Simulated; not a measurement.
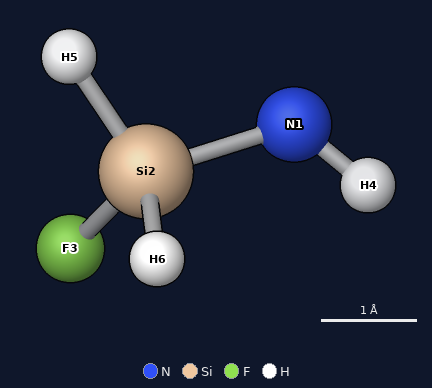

**Figure 1.** The starting structure (ball-and-stick view, seen on its broad side; atoms are numbered from 1 in the order of the input).

# Geometry relaxation, with input and output: SiNH3F

- system: SiNH3F, multiplicity 2
- method: PBE0/def2-SVP, UKS

Figures and captions count atoms from 1; the log counts them from 0 in places.

## Input file
```yaml
crystal:
  periodic: [false, false, false]
  atoms:
    - {symbol: "N", position_ang: [-0.761500, 0.339000, -0.625200]}
    - {symbol: Si, position_ang: [0.531100, -0.115700, 0.373400]}
    - {symbol: F, position_ang: [0.515100, -1.653900, 0.829800]}
    - {symbol: H, position_ang: [-0.786600, 0.105100, -1.603600]}
    - {symbol: H, position_ang: [0.455900, 0.676200, 1.620700]}
    - {symbol: H, position_ang: [1.789400, 0.068000, -0.382300]}
basis:
  gaussian: {orbitals: def2-SVP}
magnetization: {spin_polarized: true, initial_magnetization: 1}
relax: {}
hamiltonian: {xc: pbe0}
```

Run on 1 thread of Arm Neoverse V1, 24 GiB of memory available, shared host.

Command:
```bash
dft run input.yaml --threads 1 --pin off --max-ram 3480MiB --events-out events.jsonl --progress --plain --runs-dir runs
```

## What the program printed
```
The last accepted step is kept in runs//last_step.txt (removed where the run ends without a failure and the disk answers)
Functional definition: PBE0
  name "PBE0"
  parameter a = 0.25
  parameter kappa = 0.804
  parameter beta = 0.06672455060314922
  exchange = (1 - a)*pbe_x(kappa = kappa, mu = beta*pi^2/3) + a*exact_x
  correlation = pbe_c(beta = beta)
628 factors; integrals over basis functions are off by at most 4.4e-4 eV
mean field evaluation 1: about -12113.7719 eV, gradient 3.5e1 eV
mean field evaluation 2: about -12105.2711 eV, gradient 5.4e1 eV
mean field evaluation 4: about -12119.3291 eV, gradient 3.9e0 eV
mean field evaluation 8: about -12119.4304 eV, gradient 3.7e-1 eV
mean field evaluation 16: about -12119.4662 eV, gradient 6.8e-3 eV
mean field evaluation 32: about -12119.3502 eV, gradient 9.9e-1 eV
mean field -12119.46619553 eV, -445.3821678164 hartree, gradient 1.7e-5 eV, S^2 0.753007; 2 other end points of the search recorded, 0 dependent functions left out
the calculation of the forces begins
reference -12119.46621614 eV, -445.3821685740 hartree; 17, 16 occupied and 44, 45 virtual orbitals, 628 factors
relax step   1: F+E_penalty+E_count = -12119.46619553 eV  Δ(F+E_penalty+E_count) = +0.000e0 eV  max|allowed force component| = 1.004e0 eV/Å  Δτ_max = 0.0000 Å  (56 SCF iters, accepted)
these checks for a lower state are left out or cut short: starts, cluster_reference, orbital_swaps, neighbouring_geometries, increment
628 factors; integrals over basis functions are off by at most 4.5e-4 eV
mean field -12119.58536569 eV, -445.3865472389 hartree, gradient 1.3e-5 eV, S^2 0.753343; 0 other end points of the search recorded, 0 dependent functions left out
the calculation of the forces begins
reference -12119.58538647 eV, -445.3865480029 hartree; 17, 16 occupied and 44, 45 virtual orbitals, 628 factors
relax step   2: F+E_penalty+E_count = -12119.58536569 eV  Δ(F+E_penalty+E_count) = -1.192e-1 eV  max|allowed force component| = 1.182e0 eV/Å  Δτ_max = 0.1330 Å  (40 SCF iters, accepted)
these checks for a lower state are left out or cut short: starts, cluster_reference, orbital_swaps, neighbouring_geometries, increment
628 factors; integrals over basis functions are off by at most 4.6e-4 eV
mean field -12119.56501319 eV, -445.3857992986 hartree, gradient 1.1e-5 eV, S^2 0.753811; 0 other end points of the search recorded, 0 dependent functions left out
the calculation of the forces begins
reference -12119.56503427 eV, -445.3858000733 hartree; 17, 16 occupied and 44, 45 virtual orbitals, 628 factors
relax step   3: F+E_penalty+E_count = -12119.56501319 eV  Δ(F+E_penalty+E_count) = +2.035e-2 eV  max|allowed force component| = 1.993e0 eV/Å  Δτ_max = 0.1962 Å  (39 SCF iters, rejected (line search))
these checks for a lower state are left out or cut short: starts, cluster_reference, orbital_swaps, neighbouring_geometries, increment
628 factors; integrals over basis functions are off by at most 4.2e-4 eV
mean field -12119.64460814 eV, -445.3887243588 hartree, gradient 2.6e-5 eV, S^2 0.753487; 0 other end points of the search recorded, 0 dependent functions left out
the calculation of the forces begins
reference -12119.64462881 eV, -445.3887251185 hartree; 17, 16 occupied and 44, 45 virtual orbitals, 628 factors
relax step   4: F+E_penalty+E_count = -12119.64460814 eV  Δ(F+E_penalty+E_count) = -5.924e-2 eV  max|allowed force component| = 5.890e-1 eV/Å  Δτ_max = 0.0978 Å  (39 SCF iters, accepted)
these checks for a lower state are left out or cut short: starts, cluster_reference, orbital_swaps, neighbouring_geometries, increment
628 factors; integrals over basis functions are off by at most 4.3e-4 eV
mean field evaluation 64: about -12119.6812 eV, gradient 6.9e-5 eV
mean field -12119.68116272 eV, -445.3900677149 hartree, gradient 6.9e-5 eV, S^2 0.753738; 0 other end points of the search recorded, 0 dependent functions left out
the calculation of the forces begins
reference -12119.68118338 eV, -445.3900684743 hartree; 17, 16 occupied and 44, 45 virtual orbitals, 628 factors
relax step   5: F+E_penalty+E_count = -12119.68116272 eV  Δ(F+E_penalty+E_count) = -3.655e-2 eV  max|allowed force component| = 2.792e-1 eV/Å  Δτ_max = 0.1000 Å  (35 SCF iters, accepted)
these checks for a lower state are left out or cut short: starts, cluster_reference, orbital_swaps, neighbouring_geometries, increment
628 factors; integrals over basis functions are off by at most 4.3e-4 eV
mean field -12119.70639402 eV, -445.3909949481 hartree, gradient 6.7e-5 eV, S^2 0.753829; 0 other end points of the search recorded, 0 dependent functions left out
the calculation of the forces begins
reference -12119.70641468 eV, -445.3909957073 hartree; 17, 16 occupied and 44, 45 virtual orbitals, 628 factors
relax step   6: F+E_penalty+E_count = -12119.70639402 eV  Δ(F+E_penalty+E_count) = -2.523e-2 eV  max|allowed force component| = 1.515e-1 eV/Å  Δτ_max = 0.1500 Å  (35 SCF iters, accepted)
these checks for a lower state are left out or cut short: starts, cluster_reference, orbital_swaps, neighbouring_geometries, increment
628 factors; integrals over basis functions are off by at most 4.3e-4 eV
mean field -12119.70294005 eV, -445.3908680172 hartree, gradient 2.7e-5 eV, S^2 0.753851; 0 other end points of the search recorded, 0 dependent functions left out
the calculation of the forces begins
reference -12119.70296052 eV, -445.3908687694 hartree; 17, 16 occupied and 44, 45 virtual orbitals, 628 factors
relax step   7: F+E_penalty+E_count = -12119.70294005 eV  Δ(F+E_penalty+E_count) = +3.454e-3 eV  max|allowed force component| = 6.122e-1 eV/Å  Δτ_max = 0.1130 Å  (37 SCF iters, rejected (line search))
these checks for a lower state are left out or cut short: starts, cluster_reference, orbital_swaps, neighbouring_geometries, increment
628 factors; integrals over basis functions are off by at most 4.3e-4 eV
mean field -12119.71366897 eV, -445.3912622975 hartree, gradient 1.1e-5 eV, S^2 0.753851; 0 other end points of the search recorded, 0 dependent functions left out
the calculation of the forces begins
reference -12119.71368957 eV, -445.3912630546 hartree; 17, 16 occupied and 44, 45 virtual orbitals, 628 factors
relax step   8: F+E_penalty+E_count = -12119.71366897 eV  Δ(F+E_penalty+E_count) = -7.275e-3 eV  max|allowed force component| = 6.695e-2 eV/Å  Δτ_max = 0.0565 Å  (36 SCF iters, accepted)
these checks for a lower state are left out or cut short: starts, cluster_reference, orbital_swaps, neighbouring_geometries, increment
628 factors; integrals over basis functions are off by at most 4.3e-4 eV
mean field -12119.71677304 eV, -445.3913763701 hartree, gradient 1.6e-5 eV, S^2 0.753863; 0 other end points of the search recorded, 0 dependent functions left out
the calculation of the forces begins
reference -12119.71679359 eV, -445.3913771255 hartree; 17, 16 occupied and 44, 45 virtual orbitals, 628 factors
relax step   9: F+E_penalty+E_count = -12119.71677304 eV  Δ(F+E_penalty+E_count) = -3.104e-3 eV  max|allowed force component| = 1.370e-2 eV/Å  Δτ_max = 0.0640 Å  (36 SCF iters, accepted)
these checks for a lower state are left out or cut short: starts, cluster_reference, orbital_swaps, neighbouring_geometries, increment
628 factors; integrals over basis functions are off by at most 4.3e-4 eV
mean field evaluation 96: about -12119.7170 eV, gradient 2.7e-5 eV
mean field -12119.71701436 eV, -445.3913852385 hartree, gradient 2.4e-5 eV, S^2 0.753856; 0 other end points of the search recorded, 0 dependent functions left out
the calculation of the forces begins
reference -12119.71703491 eV, -445.3913859938 hartree; 17, 16 occupied and 44, 45 virtual orbitals, 628 factors
relax step  10: F+E_penalty+E_count = -12119.71701436 eV  Δ(F+E_penalty+E_count) = -2.413e-4 eV  max|allowed force component| = 9.234e-3 eV/Å  Δτ_max = 0.0197 Å  (36 SCF iters, accepted)
```

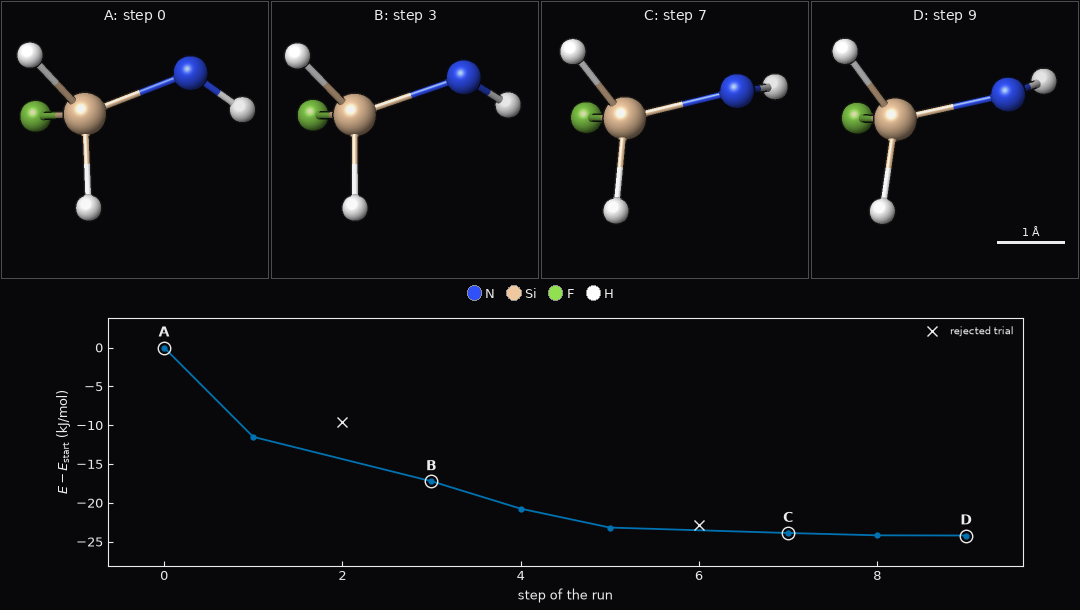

**Figure 2.** Frames of the relaxation (ball-and-stick view, seen at a tilt) above the curves, on which the letters mark them (the first geometry is step 0 here and step 1 in the log).

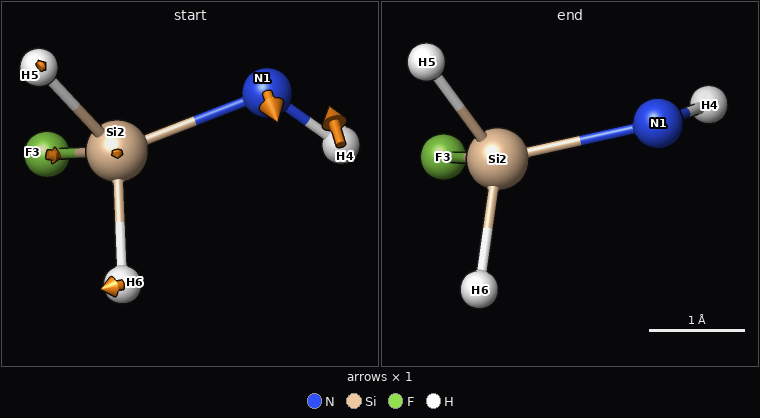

**Figure 3.** Before (left) and after (right) the relaxation, at one scale (ball-and-stick view, seen at a tilt). The orange arrows give the displacements, at true length. The largest move after the best rigid fit is that of H4, 0.53 Å. Largest moves by element: H 0.53 Å, N 0.41 Å, F 0.18 Å, Si 0.09 Å. Distances before and after: N1–Si2 1.696 → 1.736 Å, Si2–F3 1.605 → 1.627 Å, N1–H4 1.006 → 1.026 Å, Si2–H5 1.479 → 1.488 Å. Among the angles that change: Si2–N1–H4 122.0° → 118.3°. Over 9 geometry steps the energy falls by 24.2 kJ/mol. The largest force component goes from 1 to 0.0092 eV/Å. The line search rejected the trial steps at points 2, 6 (counted from 0) and went back. (Atoms are counted from 1 in the order of the input.)

```
628 factors; integrals over basis functions are off by at most 4.3e-4 eV
mean field -12119.71701436 eV, -445.3913852385 hartree, gradient 2.4e-5 eV, S^2 0.753856; 3 other end points of the search recorded, 0 dependent functions left out
the calculation of the forces begins
reference -12119.71703491 eV, -445.3913859938 hartree; 17, 16 occupied and 44, 45 virtual orbitals, 628 factors
Total energy: -12119.71703491 eV, -445.3913859938 hartree
Atom 0 at    -0.497773     0.523198    -0.863334 Å, force     0.006338     0.007289     0.002406 eV/Å
Atom 1 at     0.607422    -0.089517     0.327688 Å, force    -0.003395    -0.006219    -0.002387 eV/Å
Atom 2 at     0.460545    -1.678785     0.645312 Å, force    -0.001380    -0.001352    -0.001353 eV/Å
Atom 3 at    -1.157223    -0.131432    -1.298071 Å, force    -0.009234    -0.007513    -0.003876 eV/Å
Atom 4 at     0.348130     0.650856     1.591549 Å, force    -0.001291     0.005207     0.006605 eV/Å
Atom 5 at     1.982298     0.144380    -0.190343 Å, force     0.008962     0.002588    -0.001395 eV/Å
Dipole moment:    -0.060626    -0.008911    -0.056799 e Å
```

## Trajectory as extended XYZ (Å, eV, eV/Å), 10 frames, from step=1 to step=10
```
6
Properties=species:S:1:pos:R:3:forces:R:3 step=1 energy=-12119.46620
N    -0.7615    0.3390   -0.6252   -1.0044   0.8447  -0.1543
Si    0.5311   -0.1157    0.3734    0.9117   0.1463   0.7840
F     0.5151   -1.6539    0.8298   -0.1721  -0.7834   0.1016
H    -0.7866    0.1051   -1.6036   -0.0783  -0.5012  -0.6831
H     0.4559    0.6762    1.6207    0.0699   0.0405   0.0579
H     1.7894    0.0680   -0.3823    0.2732   0.2530  -0.1061
6
Properties=species:S:1:pos:R:3:forces:R:3 step=2 energy=-12119.58537
N    -0.7318    0.4168   -0.6502   -0.4187   0.1884  -1.1822
Si    0.5455   -0.1040    0.3760    0.4325   0.0665   0.4477
F     0.4567   -1.6666    0.7798   -0.0196  -0.3506  -0.0071
H    -0.8481   -0.0123   -1.5930    0.0200   0.0550   0.7711
H     0.4862    0.6641    1.6425   -0.0114  -0.0286   0.0207
H     1.8349    0.1207   -0.3422   -0.0027   0.0694  -0.0502
6
Properties=species:S:1:pos:R:3:forces:R:3 step=3 energy=-12119.56501 accepted=F
N    -0.6483    0.5344   -0.7177   -0.5681  -1.5490  -1.9070
Si    0.5657   -0.0795    0.3820   -0.0473  -0.1201  -0.0940
F     0.4017   -1.6717    0.6991    0.0993   0.1713  -0.0511
H    -0.9364   -0.1715   -1.5199    0.6423   1.5917   1.9927
H     0.4855    0.6430    1.6761   -0.0453  -0.0311  -0.0170
H     1.8751    0.1640   -0.3067   -0.0810  -0.0629   0.0764
6
Properties=species:S:1:pos:R:3:forces:R:3 step=4 energy=-12119.64461
N    -0.6928    0.4771   -0.6849   -0.1224   0.0911  -0.5890
Si    0.5487   -0.0972    0.3715    0.1984   0.1507   0.3346
F     0.4340   -1.6693    0.7401    0.0022  -0.2604  -0.0246
H    -0.8704   -0.0852   -1.5317   -0.0959   0.0167   0.2731
H     0.4800    0.6538    1.6451   -0.0221  -0.0165   0.0716
H     1.8438    0.1395   -0.3274    0.0398   0.0184  -0.0657
6
Properties=species:S:1:pos:R:3:forces:R:3 step=5 energy=-12119.68116
N    -0.6202    0.5095   -0.7455   -0.0496  -0.0249  -0.2011
Si    0.5595   -0.0852    0.3831   -0.0135   0.0362  -0.1712
F     0.4281   -1.6691    0.7138    0.0280  -0.1143   0.0306
H    -0.9412   -0.1298   -1.4897    0.0256   0.0934   0.2792
H     0.4617    0.6424    1.6719   -0.0407   0.0068  -0.0247
H     1.8555    0.1509   -0.3208    0.0502   0.0029   0.0871
6
Properties=species:S:1:pos:R:3:forces:R:3 step=6 energy=-12119.70639
N    -0.5488    0.5356   -0.7948   -0.0630  -0.1299  -0.1394
Si    0.5894   -0.0937    0.3559   -0.0631   0.1515  -0.0288
F     0.4481   -1.6803    0.6815    0.0185  -0.0267  -0.0083
H    -1.0518   -0.1380   -1.3887    0.0083   0.0856   0.0928
H     0.3835    0.6508    1.6275    0.0712  -0.0561  -0.0115
H     1.9231    0.1444   -0.2686    0.0281  -0.0243   0.0952
6
Properties=species:S:1:pos:R:3:forces:R:3 step=7 energy=-12119.70294 accepted=F
N    -0.5167    0.5163   -0.8754    0.1278   0.1652   0.2087
Si    0.5918   -0.0660    0.3344    0.0473  -0.6122  -0.0579
F     0.4535   -1.6698    0.6451   -0.0213   0.3312  -0.0455
H    -1.1502   -0.1454   -1.3336   -0.0066  -0.0823   0.0125
H     0.3950    0.6398    1.6257   -0.1450   0.1150  -0.0463
H     1.9701    0.1438   -0.1835   -0.0022   0.0830  -0.0715
6
Properties=species:S:1:pos:R:3:forces:R:3 step=8 energy=-12119.71367
N    -0.5297    0.5318   -0.8233   -0.0237  -0.0670  -0.0585
Si    0.5958   -0.0902    0.3444   -0.0341   0.0565  -0.0215
F     0.4533   -1.6785    0.6665    0.0040  -0.0067  -0.0084
H    -1.0982   -0.1381   -1.3563    0.0097   0.0426   0.0520
H     0.3733    0.6499    1.6152    0.0270  -0.0207  -0.0057
H     1.9488    0.1438   -0.2337    0.0170  -0.0048   0.0420
6
Properties=species:S:1:pos:R:3:forces:R:3 step=9 energy=-12119.71677
N    -0.5056    0.5247   -0.8550    0.0124  -0.0022   0.0075
Si    0.6039   -0.0896    0.3318   -0.0039  -0.0003  -0.0137
F     0.4606   -1.6789    0.6513   -0.0064   0.0035  -0.0044
H    -1.1461   -0.1320   -1.3144   -0.0048  -0.0055   0.0081
H     0.3558    0.6505    1.5981   -0.0033   0.0004  -0.0013
H     1.9747    0.1440   -0.1989    0.0060   0.0040   0.0038
6
Properties=species:S:1:pos:R:3:forces:R:3 step=10 energy=-12119.71701
N    -0.4978    0.5232   -0.8633    0.0063   0.0073   0.0024
Si    0.6074   -0.0895    0.3277   -0.0034  -0.0062  -0.0024
F     0.4605   -1.6788    0.6453   -0.0014  -0.0014  -0.0014
H    -1.1572   -0.1314   -1.2981   -0.0092  -0.0075  -0.0039
H     0.3481    0.6509    1.5915   -0.0013   0.0052   0.0066
H     1.9823    0.1444   -0.1903    0.0090   0.0026  -0.0014
```

## Summary

| quantity | value |
| --- | --- |
| outcome | converged |
| total energy | −445.391386 hartree |
| basis functions | 61 |
| largest force | 0.013 eV/Å |
| ⟨S²⟩ | 0.754 |
| SCF solution under orbital rotations | stable |
| dipole moment | 0.40 D |
| wall time | 32 s |
| peak memory | 0.14 GiB |
